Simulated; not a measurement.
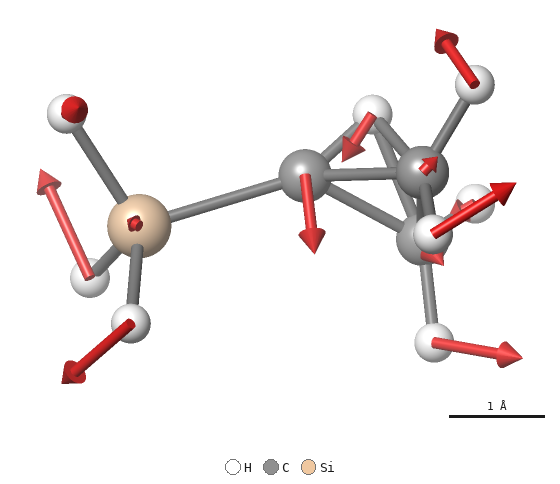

A constrained relaxation of C$_{3}$H$_{8}$Si. The starting structure is drawn; red arrows show the displacements, 5 times their true length. The two geometries are superimposed by the best rigid fit.

The picture is a ball-and-stick view, seen from a free direction.

The reaction that was planned forms H1–C5 and breaks H1–C2 (atoms numbered from 1 in input order).

The calculation used RKS PBE0-D4/def2-SVP. Set-up: held fixed: the distance between atoms 1 (H) and 5 (C), the distance between atoms 1 (H) and 2 (C), counting from 1; force threshold 0.08 eV/Å; at most 120 steps.

Atoms of which element are displaced furthest, and by how much?

Answer. Hydrogen: up to 0.27 Å, against 0.18 Å for carbon.

What happened in the run?

Answer. The atom that moves furthest after the best rigid fit is an H atom (0.27 Å). By element the largest moves are H 0.27 Å, C 0.18 Å, Si 0.04 Å. Near-neighbour distances that change, for instance: H–Si 1.468 → 1.497 Å, C–H 1.019 → 1.043 Å, C–C 1.486 → 1.473 Å, C–H 1.089 → 1.100 Å. Among the angles between lasting bonds that change: H–C–Si 153.0° → 139.2°, C–C–Si 135.1° → 143.8°, Si–C–C 135.2° → 143.2°. The optimiser took 5 steps.

Run time: the PBE0-D4/def2-SVP run behind this (12 atoms in its input) took 8 s of wall time on 4 threads (processor not recorded). The program was a development build.
